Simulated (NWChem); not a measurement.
Single-point calculation of InNH6

The run: single-point calculation of InNH6 (In(NH3)H3). Method and program: CCSD(T)/def2-SVP, RHF, core potentials def2-SVP (NWChem 7.3.0).

The geometry comes from this level: GFN2-xTB.

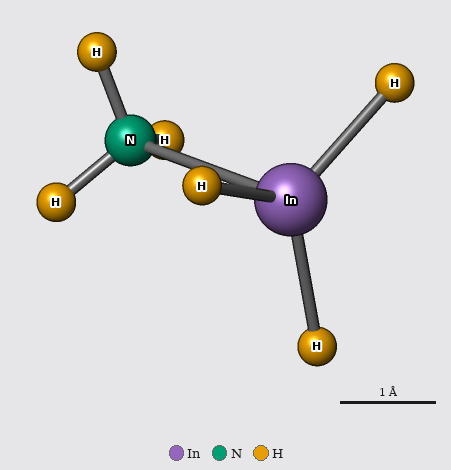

Figure 1. The structure as given in the input (ball-and-stick view, seen at a tilt). Sticks mark near contacts. Bond lengths as drawn: H–In 1.69 Å, H–N 1.02 Å and In–N 2.36 Å.

Results in brief:

| quantity | value |
| --- | --- |
| outcome | converged |
| total energy | −247.423078 hartree |
| SCF energy | −247.081030 hartree |
| MP2 energy | −247.378366 hartree |
| CCSD energy | −247.415522 hartree |
| correlation energy | −0.342048 hartree |
| (T) correction | −0.007556 hartree |
| basis functions | 70 |
| hardware | 1 thread of Intel Xeon @ 2.50GHz (Skylake/Cascade Lake), 16 GiB of memory available, shared host |
| wall time | 82 s |
| peak memory | 0.17 GiB |

Input:
```
start calc
title "In(NH3)H3"
memory 2200 mb

geometry units angstrom noautosym nocenter noautoz
  In      -0.002430       0.004770      -1.240570
  N        0.001030      -0.002420       1.124050
  H       -0.948260       0.032420       1.488370
  H        0.509990       0.799560       1.488490
  H        0.445320      -0.846710       1.478600
  H        1.673370      -0.017650      -1.445880
  H       -0.820140       1.466400      -1.447400
  H       -0.858890      -1.436370      -1.445640
end

basis spherical bse
  * library def2-SVP
end

ecp bse
  In library def2-SVP
end

scf
  thresh 1e-08
  maxiter 80
  print low
end

ccsd
  freeze core 5
  maxiter 60
end

task ccsd(t) energy
```

Launch command:
```bash
nwchem calc.nw > calc.out
```

Log:
```
Northwest Computational Chemistry Package (NWChem) 7.3.0
             --------------------------------------------------------

           Job information
           ---------------

    nwchem branch   = 7.3.0
    use scalapack   = T
    input           = calc.nw
    prefix          = calc.
    data base       = ./calc.db
    status          = startup
    nproc           =        1

           Memory information
           ------------------

    heap     =     72089594 doubles =      550.0 Mbytes
    stack    =     72089599 doubles =      550.0 Mbytes
    global   =    144179200 doubles =     1100.0 Mbytes (distinct from heap & stack)
    total    =    288358393 doubles =     2200.0 Mbytes
    verify   = yes
    hardfail = no

           Directory information
           ---------------------

  0 permanent = .
  0 scratch   = .

                                NWChem Input Module
                                -------------------

                                     In(NH3)H3
                                     ---------

 Scaling coordinates for geometry "geometry" by  1.889725989
 (inverse scale =  0.529177249)

                             Geometry "geometry" -> ""
                             -------------------------

 Output coordinates in angstroms (scale by  1.889725989 to convert to a.u.)

  No.       Tag          Charge          X              Y              Z
 ---- ---------------- ---------- -------------- -------------- --------------
    1 In                  49.0000    -0.00243000     0.00477000    -1.24057000
    2 N                    7.0000     0.00103000    -0.00242000     1.12405000
    3 H                    1.0000    -0.94826000     0.03242000     1.48837000
    4 H                    1.0000     0.50999000     0.79956000     1.48849000
    5 H                    1.0000     0.44532000    -0.84671000     1.47860000
    6 H                    1.0000     1.67337000    -0.01765000    -1.44588000
    7 H                    1.0000    -0.82014000     1.46640000    -1.44740000
    8 H                    1.0000    -0.85889000    -1.43637000    -1.44564000

      Atomic Mass
      -----------

      In               114.904100
      N                 14.003070
      H                  1.007825

 Effective nuclear repulsion energy (a.u.)     167.2061523518

            Nuclear Dipole moment (a.u.)
            ----------------------------
        X                 Y               Z
 ---------------- ---------------- ----------------
    -0.2087580300     0.4052328410   -99.7832769640

            XYZ format geometry
            -------------------
     8
 geometry
 In                   -0.00243000     0.00477000    -1.24057000
 N                     0.00103000    -0.00242000     1.12405000
 H                    -0.94826000     0.03242000     1.48837000
 H                     0.50999000     0.79956000     1.48849000
 H                     0.44532000    -0.84671000     1.47860000
 H                     1.67337000    -0.01765000    -1.44588000
 H                    -0.82014000     1.46640000    -1.44740000
 H                    -0.85889000    -1.43637000    -1.44564000

 ==============================================================================
                                internuclear distances
 ------------------------------------------------------------------------------
       center one      |      center two      | atomic units |  angstroms
 ------------------------------------------------------------------------------
    3 H                |   2 N                |     1.92260  |     1.01740
    4 H                |   2 N                |     1.92254  |     1.01736
    5 H                |   2 N                |     1.92337  |     1.01780
    6 H                |   1 In               |     3.19076  |     1.68848
    7 H                |   1 In               |     3.18899  |     1.68754
    8 H                |   1 In               |     3.19160  |     1.68892
 ------------------------------------------------------------------------------
                         number of included internuclear distances:          6
 ==============================================================================

 ==============================================================================
                                 internuclear angles
 ------------------------------------------------------------------------------
        center 1       |       center 2       |       center 3       |  degrees
 ------------------------------------------------------------------------------
    6 H                |   1 In               |   7 H                |   118.52
    6 H                |   1 In               |   8 H                |   118.50
    7 H                |   1 In               |   8 H                |   118.58
    3 H                |   2 N                |   4 H                |   108.15
    3 H                |   2 N                |   5 H                |   108.12
    4 H                |   2 N                |   5 H                |   108.10
 ------------------------------------------------------------------------------
                            number of included internuclear angles:          6
 ==============================================================================

 Summary of "ao basis" -> "" (spherical)
 ------------------------------------------------------------------------------
       Tag                 Description            Shells   Functions and Types
 ---------------- ------------------------------  ------  ---------------------
 *                          def2-SVP                  on all atoms

                 ECP       "ecp basis" -> "" (cartesian)
                -----
  [basis functions not shown]

                      Basis "ao basis" -> "ao basis" (spherical)
                      -----
  [basis functions not shown]

 Summary of "ao basis" -> "ao basis" (spherical)
 ------------------------------------------------------------------------------
       Tag                 Description            Shells   Functions and Types
 ---------------- ------------------------------  ------  ---------------------
 In                         def2-SVP                10       26   4s4p2d
 N                          def2-SVP                 6       14   3s2p1d
 H                          def2-SVP                 3        5   2s1p

                                 NWChem SCF Module
                                 -----------------

                                     In(NH3)H3

  ao basis        = "ao basis"
  functions       =    70
  atoms           =     8
  closed shells   =    17
  open shells     =     0
  charge          =   0.00
  wavefunction    = RHF
  input vectors   = atomic
  output vectors  = ./calc.movecs
  use symmetry    = F
  symmetry adapt  = F

 Forming initial guess at       0.1s

 Starting SCF solution at       0.5s

       Final RHF  results
       ------------------

         Total SCF energy =   -247.081030106786
      One-electron energy =   -575.289184619799
      Two-electron energy =    246.590127165329
 Nuclear repulsion energy =     81.618027347684

        Time for solution =     10.7s

                   Four-Index Transformation
                   -------------------------
          Number of basis functions:             70
          Number of shells:                      34
          Number of occupied orbitals:           17
          Number of occ. correlated orbitals:    12
          Block length:                          16
          Superscript MO index range:      6 -   17
          Subscript MO index range:        6 -   70
          MO coefficients read from:  ./calc.movecs
          Number of operator matrices in core:  156
          Half-transformed integrals produced

     Pass:    1     Index range:    6  -   17     Time:      2.58
 ------------------------------------------
 MP2 Energy (coupled cluster initial guess)
 ------------------------------------------
 Reference energy:           -247.081030106785647
 MP2 Corr. energy:             -0.297336065237714
 Total MP2 energy:           -247.378366172023362

 ****************************************************************************
              the segmented parallel ccsd program:    1 nodes
 ****************************************************************************

 level of theory    ccsd(t)
 number of core         5
 number of occupied    12
 number of virtual     53
 number of deleted      0
 total functions       70
 number of shells      34
 basis label          566

   ***** ccsd parameters *****
   iprt   =     0
   convi  =  0.100E-05
   maxit  =    60
   mxvec  =     5
 memory            144164412
  Using  1 OpenMP thread(s) in CCSD
  Failed reading restart vector from ./calc.t2
  Using MP2 initial guess vector

 iter     correlation     delta       rms       T2     Non-T2      Main
             energy      energy      error      ampl     ampl      Block
                                                time     time      time
   1     -0.3218829654 -3.219D-01  4.447D-02     4.86     0.00     4.63
   2     -0.3308163792 -8.933D-03  5.368D-02     4.85     0.00     4.62
   3     -0.3336470662 -2.831D-03  1.766D-02     4.78     0.00     4.56
   4     -0.3344445444 -7.975D-04  6.852D-04     4.79     0.00     4.57
   5     -0.3345021619 -5.762D-05  1.705D-03     4.82     0.01     4.59
   6     -0.3344954122  6.750D-06  8.530D-05     4.92     0.00     4.70
   7     -0.3344933307  2.082D-06  6.490D-05     4.85     0.00     4.63
   8     -0.3344913276  2.003D-06  4.774D-06     4.91     0.00     4.68
   9     -0.3344915073 -1.797D-07  3.193D-06     4.94     0.01     4.70
  10     -0.3344917610 -2.537D-07  1.016D-06     4.87     0.00     4.65
  11     -0.3344918541 -9.306D-08  4.984D-07     4.90     0.00     4.68
                  *************converged*************

 -----------
 CCSD Energy
 -----------
 Reference energy:            -247.081030106785647
 CCSD corr. energy:             -0.334491854097910
 Total CCSD energy:           -247.415521960883552

 --------------------------------
 Spin Component Scaled (SCS) CCSD
 --------------------------------
 Same spin contribution:                 -0.059578259393994
 Same spin scaling factor:                1.130000000000000
 Opposite spin contribution:             -0.274913594703916
 Opposite spin scaling fact.:             1.270000000000000
 SCS-CCSD correlation energy:            -0.416463698389186
 Total SCS-CCSD energy:                -247.497493805174827
 memory            144164412

*********triples calculation*********

nkpass=    1; nvpass=    1; memdrv=         194404; memtrn=         810560; memavail=      144163764
 memory available/node                      144163764
 total number of virtual orbitals        53
 number of virtuals per integral pass    53
 number of integral evaluations           1
 number of occupied per triples pass     12
 number of triples passes                 1

 commencing integral evaluation        1 at          56.19
  symmetry use  F
 commencing triples evaluation - blocking       1
 Time for integral evaluation pass     1        4.47
 Time for triples evaluation pass      1        9.64

 pseudo-e(mp4)  -0.78904075935492E-02
 pseudo-e(mp5)   0.33409084566879E-03
        e(t)    -0.75563167478804E-02

 --------------
 CCSD(T) Energy
 --------------
 Reference energy:                    -247.081030106785647

 CCSD corr. energy:                     -0.334491854097910
 T(CCSD) corr. energy:                  -0.007890407593549
 Total CCSD+T(CCSD) energy:           -247.423412368477102

 CCSD corr. energy:                     -0.334491854097910
 (T) corr. energy:                      -0.007556316747880
 Total CCSD(T) energy:                -247.423078277631447

 routine      calls  cpu(0)   cpu-min  cpu-ave  cpu-max   i/o
 aoccsd          1     0.02     0.02     0.02     0.02    0.00
 iterdrv         1     0.02     0.02     0.02     0.02    0.00
 pampt          11     0.13     0.13     0.13     0.13    0.00
 t2pm           11     0.27     0.27     0.27     0.27    0.00
 sxy            11     0.75     0.75     0.75     0.75    0.00
 ints      3887521    40.50    40.50    40.50    40.50    0.00
 t2eri        6545     6.92     6.92     6.92     6.92    0.00
 idx2         6545     1.91     1.91     1.91     1.91    0.00
 idx34          11     0.17     0.17     0.17     0.17    0.00
 ht2pm          11     0.29     0.29     0.29     0.29    0.00
 itm            11     1.79     1.79     1.79     1.79    0.00
 pdiis          11     0.04     0.04     0.04     0.04    0.00
 triples         1     0.00     0.00     0.00     0.00    0.00
 rdtrpo          1     0.02     0.02     0.02     0.02    0.00
 trpmos          1     4.47     4.47     4.47     4.47    0.00
 trpdrv          1     0.72     0.72     0.72     0.72    0.00
 dovvv       99216     5.04     5.04     5.04     5.04    0.00
 doooo       99216     1.43     1.43     1.43     1.43    0.00
 tengy       91584     2.37     2.37     2.37     2.37    0.00
 Total                66.86    66.86    66.86    66.86    0.00

 Task  times  cpu:       81.4s     wall:       81.4s
 Total times  cpu:       81.5s     wall:       81.5s
```
